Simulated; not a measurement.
# Single-point calculation, with input and output: Be$_{62}$YC$_{32}$ (part 1 of 2)

The run: single-point calculation of Be$_{62}$YC$_{32}$ (defect cell, 95 atoms in the cell). Method and program: DFT, r2SCAN, PAW, plane waves.

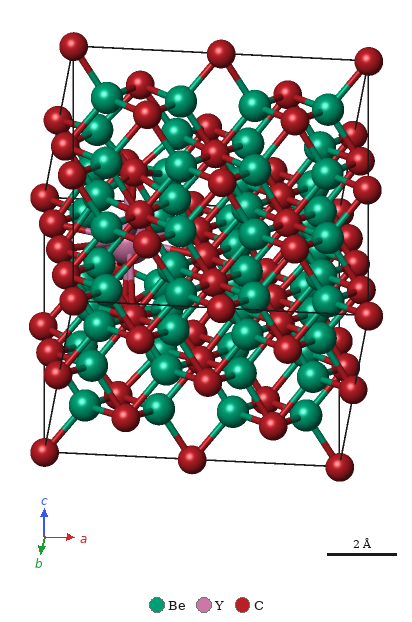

Figure 1. The structure (ball-and-stick view of the cell of the calculation, seen at an oblique angle).

### Input
```yaml
crystal:
  lattice:
    - [8.621276, 0.000000, 0.000000]
    - [0.000000, 8.621276, 0.000000]
    - [0.000000, 0.000000, 8.621276]
  atoms:
    - { symbol: Be, position: [0.377693, 0.127695, 0.124868] }
    - { symbol: Be, position: [0.377539, 0.127642, 0.625003] }
    - { symbol: Be, position: [0.377519, 0.627834, 0.124821] }
    - { symbol: Be, position: [0.876385, 0.127503, 0.124672] }
    - { symbol: Be, position: [0.873748, 0.127622, 0.624671] }
    - { symbol: Be, position: [0.873738, 0.627502, 0.124793] }
    - { symbol: Be, position: [0.889515, 0.627890, 0.625042] }
    - { symbol: Be, position: [0.126005, 0.377326, 0.132388] }
    - { symbol: Be, position: [0.125768, 0.877506, 0.117120] }
    - { symbol: Be, position: [0.121595, 0.886486, 0.611191] }
    - { symbol: Be, position: [0.626993, 0.377483, 0.127985] }
    - { symbol: Be, position: [0.627031, 0.379348, 0.625743] }
    - { symbol: Be, position: [0.627234, 0.877954, 0.121535] }
    - { symbol: Be, position: [0.626954, 0.875621, 0.624397] }
    - { symbol: Be, position: [0.125997, 0.135217, 0.374532] }
    - { symbol: Be, position: [0.125753, 0.119944, 0.874662] }
    - { symbol: Be, position: [0.121172, 0.640639, 0.365246] }
    - { symbol: Be, position: [0.121566, 0.614047, 0.883699] }
    - { symbol: Be, position: [0.626979, 0.130815, 0.374667] }
    - { symbol: Be, position: [0.627234, 0.124362, 0.875121] }
    - { symbol: Be, position: [0.627064, 0.628579, 0.376542] }
    - { symbol: Be, position: [0.626963, 0.627220, 0.872795] }
    - { symbol: Be, position: [0.124761, 0.127828, 0.124986] }
    - { symbol: Be, position: [0.124961, 0.127636, 0.624873], spin: 0.056 }
    - { symbol: Be, position: [0.124958, 0.627717, 0.124800] }
    - { symbol: Be, position: [0.121234, 0.368102, 0.637831], spin: 0.056 }
    - { symbol: Be, position: [0.626111, 0.127983, 0.125152] }
    - { symbol: Be, position: [0.628812, 0.127788, 0.625190] }
    - { symbol: Be, position: [0.628802, 0.628022, 0.124953] }
    - { symbol: Be, position: [0.613296, 0.627577, 0.624770], spin: 0.056 }
    - { symbol: Be, position: [0.375458, 0.384075, 0.381263] }
    - { symbol: Be, position: [0.386124, 0.361057, 0.891679] }
    - { symbol: Be, position: [0.386108, 0.894496, 0.358205] }
    - { symbol: Be, position: [0.375360, 0.871233, 0.868406] }
    - { symbol: Be, position: [0.877961, 0.379360, 0.376542] }
    - { symbol: Be, position: [0.873021, 0.375966, 0.876115] }
    - { symbol: Be, position: [0.873020, 0.878964, 0.373148] }
    - { symbol: Be, position: [0.877830, 0.875761, 0.872909] }
    - { symbol: Be, position: [0.376775, 0.378029, 0.132739] }
    - { symbol: Be, position: [0.380955, 0.368236, 0.638756], spin: 0.056 }
    - { symbol: Be, position: [0.376503, 0.878214, 0.117495] }
    - { symbol: Be, position: [0.381134, 0.887550, 0.612111], spin: 0.056 }
    - { symbol: Be, position: [0.875249, 0.377539, 0.128235] }
    - { symbol: Be, position: [0.875601, 0.379897, 0.625369], spin: 0.056 }
    - { symbol: Be, position: [0.875497, 0.878017, 0.121854] }
    - { symbol: Be, position: [0.875539, 0.876056, 0.624173] }
    - { symbol: Be, position: [0.376747, 0.135543, 0.375183] }
    - { symbol: Be, position: [0.376517, 0.120360, 0.875373] }
    - { symbol: Be, position: [0.380975, 0.641579, 0.365398], spin: 0.056 }
    - { symbol: Be, position: [0.381148, 0.614925, 0.884738], spin: 0.056 }
    - { symbol: Be, position: [0.875260, 0.131050, 0.374715] }
    - { symbol: Be, position: [0.875514, 0.124685, 0.875177] }
    - { symbol: Be, position: [0.875592, 0.628210, 0.377055] }
    - { symbol: Be, position: [0.875522, 0.626999, 0.873213] }
    - { symbol: Be, position: [0.126967, 0.384311, 0.381489], spin: 0.056 }
    - { symbol: Be, position: [0.116399, 0.360941, 0.891823], spin: 0.056 }
    - { symbol: Be, position: [0.116401, 0.894644, 0.358103] }
    - { symbol: Be, position: [0.126945, 0.871452, 0.868590] }
    - { symbol: Be, position: [0.624712, 0.379707, 0.376912] }
    - { symbol: Be, position: [0.629553, 0.376484, 0.876710] }
    - { symbol: Be, position: [0.629547, 0.879541, 0.373679] }
    - { symbol: Be, position: [0.624474, 0.876097, 0.873259] }
    - { symbol: Y, position: [0.252276, 0.627323, 0.624504], spin: 0.056 }
    - { symbol: C, position: [0.001434, 0.001551, 0.998716] }
    - { symbol: C, position: [0.997154, 0.007541, 0.496836] }
    - { symbol: C, position: [0.997157, 0.499678, 0.004709] }
    - { symbol: C, position: [0.005901, 0.502854, 0.500008], spin: 0.056 }
    - { symbol: C, position: [0.501247, 0.001559, 0.998727] }
    - { symbol: C, position: [0.505120, 0.007783, 0.496925] }
    - { symbol: C, position: [0.505112, 0.499747, 0.004975] }
    - { symbol: C, position: [0.496250, 0.503003, 0.500174], spin: 0.056 }
    - { symbol: C, position: [0.251287, 0.245501, 0.007205] }
    - { symbol: C, position: [0.251108, 0.253433, 0.503632], spin: 0.056 }
    - { symbol: C, position: [0.251425, 0.749103, 0.999251] }
    - { symbol: C, position: [0.251116, 0.794979, 0.457950], spin: 0.056 }
    - { symbol: C, position: [0.751215, 0.251188, 0.001481] }
    - { symbol: C, position: [0.751272, 0.255051, 0.500711] }
    - { symbol: C, position: [0.751220, 0.751986, 0.997587] }
    - { symbol: C, position: [0.751253, 0.752983, 0.499658] }
    - { symbol: C, position: [0.251286, 0.010019, 0.242645] }
    - { symbol: C, position: [0.251426, 0.002098, 0.746303] }
    - { symbol: C, position: [0.251097, 0.506496, 0.250612] }
    - { symbol: C, position: [0.251131, 0.460661, 0.792041], spin: 0.056 }
    - { symbol: C, position: [0.751219, 0.004302, 0.248357] }
    - { symbol: C, position: [0.751220, 0.000410, 0.749160] }
    - { symbol: C, position: [0.751268, 0.503551, 0.252219] }
    - { symbol: C, position: [0.751255, 0.502501, 0.750152] }
    - { symbol: C, position: [0.001258, 0.253941, 0.251111] }
    - { symbol: C, position: [0.997392, 0.247713, 0.752941], spin: 0.056 }
    - { symbol: C, position: [0.997394, 0.755771, 0.244882] }
    - { symbol: C, position: [0.006333, 0.752466, 0.749643] }
    - { symbol: C, position: [0.501062, 0.254000, 0.251169] }
    - { symbol: C, position: [0.505409, 0.247861, 0.753028] }
    - { symbol: C, position: [0.505395, 0.755864, 0.245024] }
    - { symbol: C, position: [0.496547, 0.752593, 0.749773], spin: 0.056 }
  symmetry: { detect: false }
kpoints:
  mp_grid: { grid: [1, 1, 1], shift: [0.25, 0.25, 0.25] }
hamiltonian:
  xc: r2scan
magnetization:
  spin_polarized: true
scf:
  occupations: { method: fermi_dirac, width: 0.01 }
output:
  forces: true
  eigenvalues: true
  populations: true
  eigenstates: { kpoints: [[0.25, 0.25, 0.25]], e_range: [-6.0, 6.0], localisation: true }
  write_density: true
  write_potential: true
  elf: true
  volumetric_format: npy
```

Launch command:
```bash
dft run in.yaml --threads 8 --pin off --max-ram 13300MiB --runs-dir r --events-out ev --progress --plain
```

### What the program printed
```
Pseudopotentials: kind: paw
Functional definition: r2SCAN
  parameter k0 = 0.174
  parameter k1 = 0.065
  parameter a1 = 4.9479
  exchange = r2scan_x(k0 = k0, k1 = k1, a1 = a1)
  correlation = r2scan_c
Crystal: 95 atoms, lattice volume = 640.788 Å³
Basis set: ecut = 500 eV, 16279 PW (Γ), exchange–correlation on 256×256×256 points (64 copies of the dense FFT grid, shifted against one another)
Bands: 228, of which v1, the nominal top of the filled ones, is band 132 counted from 1 (131 counted from 0)
Symmetry: 1 space group operations
k-points: 1
Non-local potential: Be, projectors of the file, l = 0: 2, l = 1: 2, l = 2: 1
Non-local potential: Y, projectors of the file, l = 0: 3, l = 1: 2, l = 2: 2, l = 3: 1
Non-local potential: C, projectors of the file, l = 0: 2, l = 1: 2, l = 2: 1
PAW form: soft (Blöchl's): semilocal exchange-correlation on the pseudo side does not see the compensation charge
PAW frozen core: Be, regenerated for the run's functional (the file was generated under x = pbe(κ = 0.804, μ = 0.2195149727645171), c = pbe(β = 0.06672455060314922))
PAW frozen core: Y, regenerated for the run's functional (the file was generated under x = pbe(κ = 0.804, μ = 0.2195149727645171), c = pbe(β = 0.06672455060314922))
PAW frozen core: C, regenerated for the run's functional (the file was generated under x = pbe(κ = 0.804, μ = 0.2195149727645171), c = pbe(β = 0.06672455060314922))
PAW one-centre angular grid: Be, 302 points (default); XC on 255 of its mesh's 2635 points in the sphere
PAW one-centre angular grid: Y, 590 points (default); XC on 160 Gauss nodes
PAW one-centre angular grid: C, 302 points (default); XC on 239 of its mesh's 2573 points in the sphere
Initial density: superposition of atomic densities (chi_scale 0.1, normalization cell, long waves kept (reshape's long-wave potential 0.25 eV rms))
Starting moments: Σ|m| = 1.008 μB on 18 of 95 sites
Initial wavefunctions: pseudopotential atomic-orbital guess
Functional: x = r2scan, c = r2scan; τ floored in thin density (d = 2e-4 eV/Å³)
SCF iter   1: F=—  HF=-17739.627757 eV  |F-HF|=—  |Δ(HF+E_count)|=         —  Δρ=5.17e-2 (↑5.17e-2 ↓5.13e-2)  dr2=9.90e1  dr2_τ=3.87e0  dr2_m=1.67e-2  M=0.564 μB ∫|m|=0.611 μB  β_m=0.30  ethr=3.10e-3  ⟨swp⟩=6.0  Hψ=2396  notcnv=0  defer=148
preconditioner: auto → Resta (q_TF=auto, 2.352 Å⁻¹)  ε∞=3.7  [insulator: Δε(μ)=0.026 eV  Ē_g=14.218 eV  σ=0.010 eV  W_gap=0.56  n_scr=146 (ndim 8)  ℏωp=23.4 eV  f_vac=0.000  D(μ)=34.11/eV (n_scr^D=340)  ε∞_Penn≈3.7]
spin=Collinear: Resta preconditioning applied to the charge; magnetization (m = ρ↑ − ρ↓) channel mixes plain (no charge-response kernel on spin).
SCF iter   2: F=—  HF=-17723.665053 eV  |F-HF|=—  |Δ(HF+E_count)|=    1.60e1  Δρ=3.07e-2 (↑3.07e-2 ↓2.94e-2)  dr2=3.34e1  dr2_τ=2.25e-1  dr2_m=4.49e-2  M=0.942 μB ∫|m|=0.993 μB  β_m=0.30  ethr=3.10e-3  ⟨swp⟩=3.0  Hψ=794  notcnv=0  defer=180  κ⁻¹=1.0e0(r=1)
SCF iter   3: F=—  HF=-17718.396432 eV  |F-HF|=—  |Δ(HF+E_count)|=    5.27e0  Δρ=1.19e-2 (↑1.13e-2 ↓1.19e-2)  dr2=2.57e0  dr2_τ=1.61e-1  dr2_m=5.46e-2  M=1.000 μB ∫|m|=1.075 μB  β_m=0.30  ethr=3.10e-3  ⟨swp⟩=3.0  Hψ=558  notcnv=0  defer=180  κ⁻¹=5.9e-3(r=2)
SCF iter   4: F=—  HF=-17720.560842 eV  |F-HF|=—  |Δ(HF+E_count)|=    2.16e0  Δρ=6.32e-3 (↑5.93e-3 ↓6.32e-3)  dr2=6.30e-1  dr2_τ=5.43e-3  dr2_m=3.25e-2  M=1.000 μB ∫|m|=1.087 μB  β_m=0.30  ethr=9.79e-4  ⟨swp⟩=3.0  Hψ=799  notcnv=0  defer=182  κ⁻¹=2.7e-3(r=3)
SCF iter   5: F=—  HF=-17720.919009 eV  |F-HF|=—  |Δ(HF+E_count)|=   3.58e-1  Δρ=2.60e-3 (↑2.60e-3 ↓2.26e-3)  dr2=7.10e-2  dr2_τ=8.30e-4  dr2_m=1.97e-2  M=1.000 μB ∫|m|=1.099 μB  β_m=0.30  ethr=2.39e-4  ⟨swp⟩=2.0  Hψ=476  notcnv=0  defer=182  κ⁻¹=5.8e-4(r=4)
SCF iter   6: F=—  HF=-17720.932290 eV  |F-HF|=—  |Δ(HF+E_count)|=   1.33e-2  Δρ=1.62e-3 (↑1.51e-3 ↓1.62e-3)  dr2=6.13e-3  dr2_τ=4.20e-4  dr2_m=1.28e-2  M=1.000 μB ∫|m|=1.112 μB  β_m=0.30  ethr=2.70e-5  ⟨swp⟩=2.5  Hψ=505  notcnv=0  defer=182  κ⁻¹=7.8e-6(r=5)
SCF iter   7: F=—  HF=-17720.941814 eV  |F-HF|=—  |Δ(HF+E_count)|=   9.52e-3  Δρ=1.24e-3 (↑1.24e-3 ↓1.21e-3)  dr2=2.10e-3  dr2_τ=1.26e-4  dr2_m=7.83e-3  M=1.000 μB ∫|m|=1.124 μB  β_m=1.20  ethr=2.33e-6  ⟨swp⟩=2.0  Hψ=547  notcnv=0  defer=182
Mixer restart at iter 7: flushing history
spin-set hold released at iteration 7 (site moments contracting): the magnetisation degrees of freedom join the quasi-Newton model from the next iteration; the mixer history was flushed
SCF iter   8: F=—  HF=-17720.954903 eV  |F-HF|=—  |Δ(HF+E_count)|=   1.31e-2  Δρ=3.75e-4 (↑3.69e-4 ↓3.75e-4)  dr2=1.63e-3  dr2_τ=8.20e-5  dr2_m=2.21e-4  M=1.000 μB ∫|m|=1.172 μB  β_m=1.20  ethr=7.98e-7  ⟨swp⟩=3.0  Hψ=742  notcnv=0  defer=182  κ⁻¹=1.0e0(r=1)
SCF iter   9: F=—  HF=-17720.956211 eV  |F-HF|=—  |Δ(HF+E_count)|=   1.31e-3  Δρ=2.31e-4 (↑2.31e-4 ↓2.25e-4)  dr2=7.53e-4  dr2_τ=1.65e-5  dr2_m=1.02e-5  M=1.000 μB ∫|m|=1.185 μB  β_m=1.20  ethr=6.21e-7  ⟨swp⟩=2.0  Hψ=663  notcnv=0  defer=182  κ⁻¹=5.1e-2(r=2)
SCF iter  10: F=—  HF=-17720.957096 eV  |F-HF|=—  |Δ(HF+E_count)|=   8.85e-4  Δρ=1.15e-4 (↑1.05e-4 ↓1.15e-4)  dr2=1.47e-4  dr2_τ=3.46e-6  dr2_m=7.12e-6  M=1.000 μB ∫|m|=1.190 μB  β_m=1.20  ethr=2.86e-7  ⟨swp⟩=2.0  Hψ=537  notcnv=0  defer=182  κ⁻¹=9.1e-3(r=3)
SCF iter  11: F=—  HF=-17720.957365 eV  |F-HF|=—  |Δ(HF+E_count)|=   2.69e-4  Δρ=5.35e-5 (↑5.01e-5 ↓5.35e-5)  dr2=4.00e-5  dr2_τ=6.73e-7  dr2_m=2.49e-7  M=1.000 μB ∫|m|=1.188 μB  β_m=1.20  ethr=5.60e-8  ⟨swp⟩=2.0  Hψ=536  notcnv=0  defer=182  κ⁻¹=3.4e-3(r=4)
SCF iter  12: F=—  HF=-17720.957937 eV  |F-HF|=—  |Δ(HF+E_count)|=   5.73e-4  Δρ=1.08e-5 (↑1.08e-5 ↓1.01e-5)  dr2=1.74e-6  dr2_τ=1.90e-8  dr2_m=6.38e-8  M=1.000 μB ∫|m|=1.188 μB  β_m=1.20  ethr=1.52e-8  ⟨swp⟩=2.0  Hψ=627  notcnv=0  defer=182  κ⁻¹=3.7e-4(r=5)
SCF iter  13: F=—  HF=-17720.957938 eV  |F-HF|=—  |Δ(HF+E_count)|=   4.28e-7  Δρ=5.70e-6 (↑5.31e-6 ↓5.70e-6)  dr2=4.60e-7  dr2_τ=5.43e-9  dr2_m=6.29e-9  M=1.000 μB ∫|m|=1.188 μB  β_m=1.20  ethr=6.62e-10  ⟨swp⟩=2.0  Hψ=537  notcnv=0  defer=182  κ⁻¹=3.8e-5(r=6)
SCF iter  14: F=—  HF=-17720.957939 eV  |F-HF|=—  |Δ(HF+E_count)|=   1.03e-6  Δρ=2.36e-6 (↑2.36e-6 ↓2.12e-6)  dr2=5.67e-8  dr2_τ=1.42e-9  dr2_m=2.50e-9  M=1.000 μB ∫|m|=1.188 μB  β_m=1.20  ethr=3.80e-11  ⟨swp⟩=19.0  Hψ=4315  notcnv=0  κ⁻¹=8.6e-6(r=7)
SCF iter  15: F=-17720.957939 eV  HF=-17720.957939 eV  |F-HF|=4.02e-8  |Δ(HF+E_count)|=   2.32e-7  Δρ=1.01e-6 (↑1.01e-6 ↓9.64e-7)  dr2=1.26e-8  dr2_τ=2.29e-10  dr2_m=2.39e-10  M=1.000 μB ∫|m|=1.188 μB  ethr=2.15e-11  ⟨swp⟩=7.0  Hψ=1939  notcnv=0
SCF 1 converged in 15 iterations: F = -17720.957939 eV  dr2 = 1.26e-8
  greatest PAW one-centre occupation: 0.996 electrons in one spin orbital (limit 2), on the Y atom at site 62 (counted from 0), in its partial waves of l = 0
```

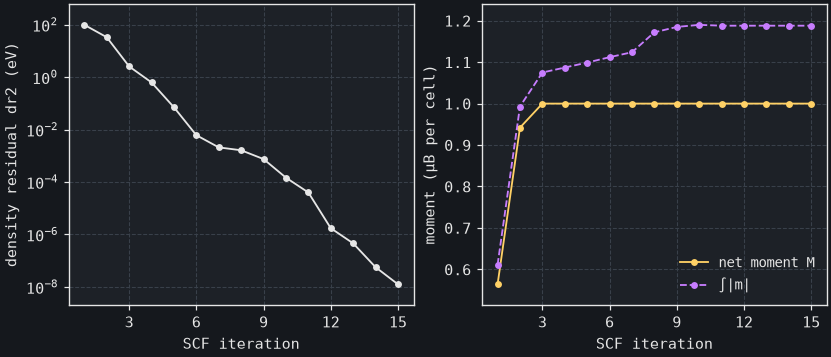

Figure 2. Convergence of the self-consistent field: density residual dr2 and magnetic moment against the SCF iteration. The residual falls at every step. The net moment goes from 0.6 to 1.0 μB per cell.

```
this state was not tested for a lower state beside it, because the mixer in use, unlike msr1, does not test its closes by its own steps (another_mixer; see scf.mixing.algorithm and scf.lower_state_search)
NSCF: frozen V_eff on 1 k-points
SCF converged after 15 iterations
Magnetization: 1.0000 μB (132.0000 up, 131.0000 down)
Absolute magnetization: 1.1891 μB (∫|ρ↑−ρ↓|, with the PAW one-centre terms)
Spin contamination: 0.0046 ħ² per cell (⟨S²⟩ above its minimum at these occupations)
Per-site moments (μB) at R_I (Å): [(0.006639018263339234, 0.7434046100521509), (-0.00023011523712228963, 0.7658759188474952), (-0.000230385765375953, 0.7658281725297872), (0.0002707737270588214, 0.7639087772139109), (-0.00012242400931030062, 0.7626556694378627), (-0.00012129571242446995, 0.7626649307338703), (-5.0687870144376946e-5, 0.7518058548673707), (-0.0008048899257498399, 0.7534005059793129)
Free energy (F): -17720.957939 eV
Harris-Foulkes:  -17720.957939 eV  (|F-HF|=4.02e-8)
Internal energy: -17720.957939 eV  (E = F + TS)
E sigma→0 (E₀):  -17720.957939 eV
Fermi energy:    10.373437 eV
--- Per-component energies (eV) ---
  E_band       = 687.497576
  E_kinetic    = 4647.197651
  E_local      = -3401.661129  (includes V_loc(G=0)·N_el)
  E_nonlocal   = 1154.873609
  E_hartree    = 1127.872923
  E_xc         = -2937.279164
  E_vxc        = -3806.460823  (∫ρ·V_xc dr)
  E_paw        = -9845.600558  (= ΣΔE_a)
  E_vpaw       = -347.193098  (= ΣTr[D̂ρ^β])
  E_aug_tail   = 0.000144  (compensation charges beyond the density's cutoff)
  E_vtau       = 184.996988  (kinetic-family band-sum trace: ∫τ·v_τ [+ j·A + Jᵃ·Aᵃ] dr)
  E_ewald      = -8464.669026
  E_core_change = -1.692390  (= ΣΔE_core)
  E_smearing   = -0.000000  (= −TS)
  E_closure    = 0.000000  (closes the sum)
  Σ components = -17720.957939   (vs F -17720.957939, Δ=0.00e0)
```

Run time: the r2SCAN single point behind this (95 atoms in its input) took 31 s on 8 threads of Intel Xeon 6975P-C. The host was shared with other jobs. The program was a development build.
